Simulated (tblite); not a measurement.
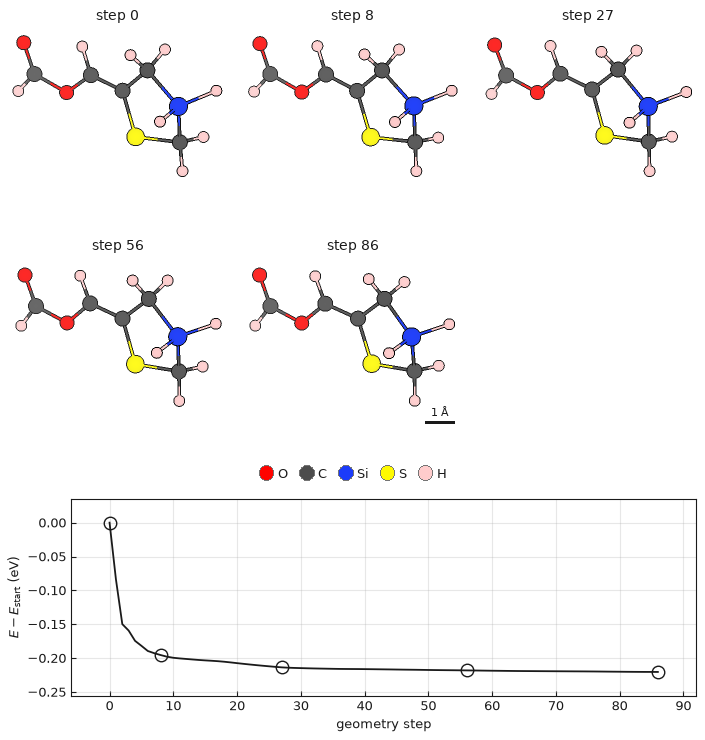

Frames of a relaxation of C₅H₈O₂SSi, marked on the history of the run. Style: ball-and-stick. Shown at a tilt.

Level of theory: GFN2-xTB geometry optimisation, gas phase in tblite 0.8.0. 

What happens along the run?

Answer. The energy falls by 0.220 eV in 86 geometry steps. The atom that moves furthest after the best rigid fit is an H atom (0.30 Å). By element the largest moves are H 0.30 Å, S 0.17 Å, O 0.14 Å, C 0.12 Å, Si 0.11 Å. Near-neighbour distances that change, for instance: C–Si 1.845 → 1.906 Å, C–O 1.237 → 1.198 Å, H–Si 1.497 → 1.462 Å, C–Si 1.873 → 1.904 Å. Bond angles that change, for instance: C–Si–C 99.4° → 94.9°, Si–C–H 110.5° → 115.0°, S–C–H 110.5° → 106.3°. From step 0 to 8: an H atom moves most (0.08 Å), energy −0.195 eV. From step 8 to 27: an H atom moves most (0.12 Å), energy −0.018 eV. From step 27 to 56: an H atom moves most (0.11 Å), energy −0.005 eV. From step 56 to 86: an H atom moves most (0.11 Å), energy −0.002 eV.

```json
{"step": "0", "E − E(0), eV": "0.0000"}
{"step": "1", "E − E(0), eV": "-0.0837"}
{"step": "2", "E − E(0), eV": "-0.1498"}
{"step": "3", "E − E(0), eV": "-0.1594"}
{"step": "4", "E − E(0), eV": "-0.1745"}
{"step": "5", "E − E(0), eV": "-0.1819"}
{"step": "6", "E − E(0), eV": "-0.1895"}
{"step": "7", "E − E(0), eV": "-0.1927"}
{"step": "8", "E − E(0), eV": "-0.1955"}
{"step": "9", "E − E(0), eV": "-0.1979"}
{"step": "10", "E − E(0), eV": "-0.1995"}
{"step": "14", "E − E(0), eV": "-0.2028"}
{"step": "18", "E − E(0), eV": "-0.2054"}
{"step": "22", "E − E(0), eV": "-0.2094"}
{"step": "26", "E − E(0), eV": "-0.2129"}
{"step": "30", "E − E(0), eV": "-0.2148"}
{"step": "34", "E − E(0), eV": "-0.2156"}
{"step": "38", "E − E(0), eV": "-0.2161"}
{"step": "42", "E − E(0), eV": "-0.2165"}
{"step": "46", "E − E(0), eV": "-0.2170"}
{"step": "50", "E − E(0), eV": "-0.2175"}
{"step": "54", "E − E(0), eV": "-0.2179"}
{"step": "58", "E − E(0), eV": "-0.2184"}
{"step": "62", "E − E(0), eV": "-0.2189"}
{"step": "66", "E − E(0), eV": "-0.2192"}
{"step": "70", "E − E(0), eV": "-0.2194"}
{"step": "74", "E − E(0), eV": "-0.2196"}
{"step": "78", "E − E(0), eV": "-0.2200"}
{"step": "82", "E − E(0), eV": "-0.2203"}
{"step": "86", "E − E(0), eV": "-0.2204"}
```

Time and hardware: a run of the GFN2-xTB geometry optimisation behind this (17 atoms in its input) took 1.2 s of wall time on one thread of Intel Xeon, with a peak memory of 0.18 GiB. The host was shared, so the time is rough.
